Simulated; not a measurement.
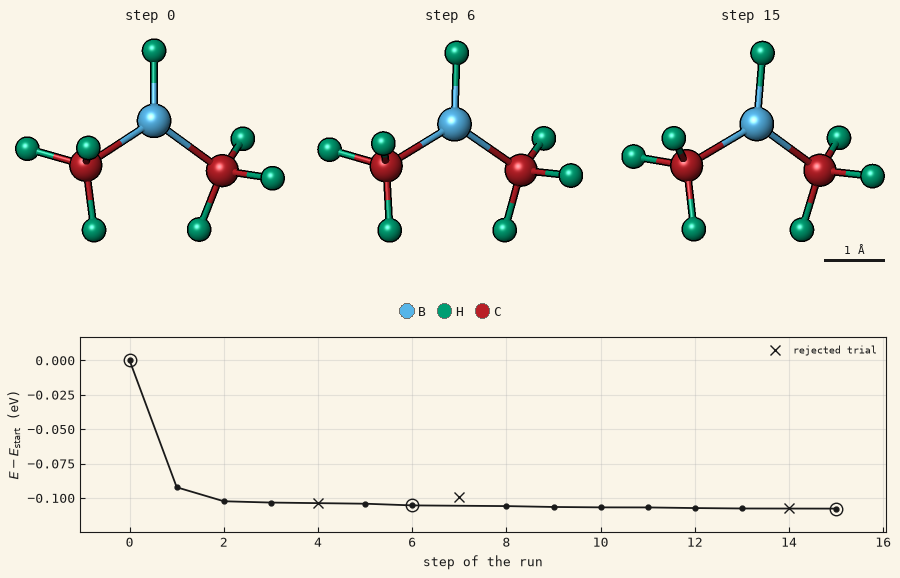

Frames of a relaxation of C2H7B, marked on the history of the run. Style: ball-and-stick. Shown at a tilt.

The run prepares the start of a later molecular dynamics calculation, from a guessed geometry.

All numbers below come from RHF/def2-SVP. (no spin polarisation; force threshold 0.02 eV/Å; at most 40 steps)

Describe the path.

Answer. An H atom moves most after the best rigid fit: 0.30 Å. Largest moves by element: H 0.30 Å, B 0.10 Å, C 0.08 Å. Near-neighbour distances that change, for instance: B–C 1.600 → 1.579 Å, C–H 1.110 → 1.092 Å, B–H 1.190 → 1.208 Å. Bond angles that change, for instance: B–C–H 109.5° → 114.3°, B–C–H 109.5° → 113.2°, C–B–C 120.0° → 123.5°. Among other motions, groups turn about B–C by about 20°. After 12 accepted moves (15 points after the start) the energy has fallen by 0.108 eV. The largest force component goes from 0.97 to 0.0078 eV/Å. The line search rejected the trial steps at points 4, 7, 14 of the run, counted from 0. The forces were under the threshold at step 6 (counted from 0), but the run went on from there. The run took 17 s on 1 thread of Arm Neoverse V1, on a shared host, peak memory 0.13 GiB. From step 0 to 6: an H atom moves most (0.15 Å), energy −0.105 eV. From step 6 to 15: an H atom moves most (0.20 Å), energy −0.002 eV.

| step | E − E(0), eV | largest force component, eV/Å | note |
| --- | --- | --- | --- |
| 0 | 0.0000 | 0.9729 |  |
| 1 | -0.0921 | 0.3761 |  |
| 2 | -0.1023 | 0.1281 |  |
| 3 | -0.1032 | 0.1184 |  |
| 4 | -0.1032 | 0.1789 | rejected |
| 5 | -0.1041 | 0.0219 |  |
| 6 | -0.1053 | 0.0121 |  |
| 7 | -0.0992 | 0.4316 | rejected |
| 8 | -0.1058 | 0.0134 |  |
| 9 | -0.1065 | 0.1055 |  |
| 10 | -0.1067 | 0.0593 |  |
| 11 | -0.1068 | 0.0758 |  |
| 12 | -0.1072 | 0.0199 |  |
| 13 | -0.1075 | 0.0283 |  |
| 14 | -0.1075 | 0.0649 | rejected |
| 15 | -0.1077 | 0.0078 |  |

Limits of the set-up: Hartree-Fock leaves out electron correlation.
